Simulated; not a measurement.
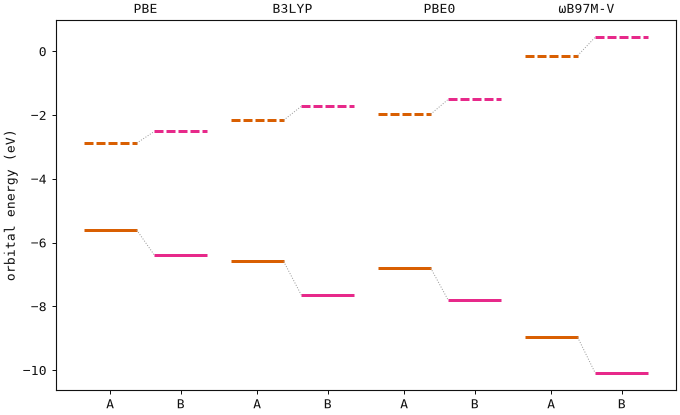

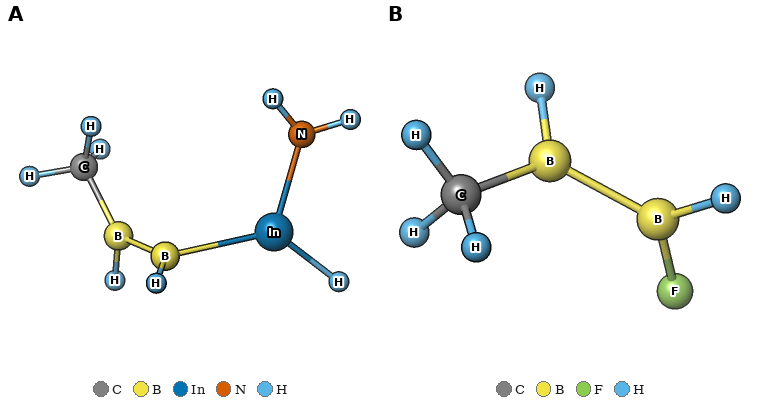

One change: A, CH₈B₂InN (SMILES CB[BH][InH][NH2]), becomes B, CH₅B₂F (SMILES CBBF). InNH₃ (bound through In) on B is replaced by F. HOMO (solid) and LUMO (dashed) computed in def2-TZVPP at PBE0-D4/def2-TZVP geometries, both minima by their frequencies, gas phase. Empty levels above zero depend strongly on the basis.

Q: What does the change do to HOMO and LUMO?

A: PBE: the HOMO falls by 0.79 eV, the LUMO rises by 0.37 eV, and the separation goes from 2.72 to 3.88 eV. B3LYP: the HOMO falls by 1.05 eV, the LUMO rises by 0.44 eV, and the separation goes from 4.43 to 5.92 eV. PBE0: the HOMO falls by 1.01 eV, the LUMO rises by 0.47 eV, and the separation goes from 4.82 to 6.31 eV. ωB97M-V: the HOMO falls by 1.13 eV, the LUMO rises by 0.58 eV, and the separation goes from 8.84 to 10.54 eV.

Q: Do the functionals agree on the effect?

A: They agree on the direction for both levels; the HOMO shift lies between −1.13 and −0.79 eV and the LUMO shift between 0.37 and 0.58 eV, while the separations themselves differ by up to 6.7 eV between functionals.

Caveats: core potentials past krypton; spin-orbit coupling is left out, and with In it can shift these values; one conformer of each flexible molecule.
